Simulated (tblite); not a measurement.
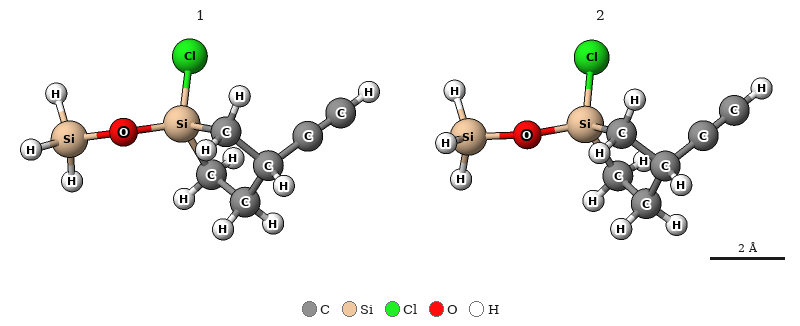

Two geometries of C6H11ClOSi2, drawn at one scale. One is the start of a relaxation, the other its converged end. The picture is a ball-and-stick view, seen at a tilt.

Method: GFN2-xTB geometry optimisation, gas phase in tblite 0.8.0. 

### Which geometry has the lower energy?

Structure 2 is the relaxed one. The energy falls by 19.5 kJ/mol in 99 geometry steps. The atom that moves furthest after the best rigid fit is an H atom (0.59 Å). Largest moves by element: H 0.59 Å, O 0.35 Å, Si 0.22 Å, C 0.21 Å, Cl 0.19 Å. Near-neighbour distances that change, for instance: C–C 1.478 → 1.451 Å, O–Si 1.657 → 1.629 Å, Cl–Si 2.043 → 2.016 Å, H–Si 1.484 → 1.460 Å. Among the angles between lasting bonds that change: Si–O–Si 139.3° → 157.9°, O–Si–H 109.3° → 103.2°, Cl–Si–C 111.2° → 115.6°. Among other motions, torsion angles change about O–Si by about 20°, O–Si by about 20°.

Run time: the GFN2-xTB geometry optimisation behind this (21 atoms in its input) took 1.4 s of wall time on one thread of Intel Xeon Platinum 8488C, with a peak memory of 0.18 GiB. The host was shared with other jobs, which can slow a run.
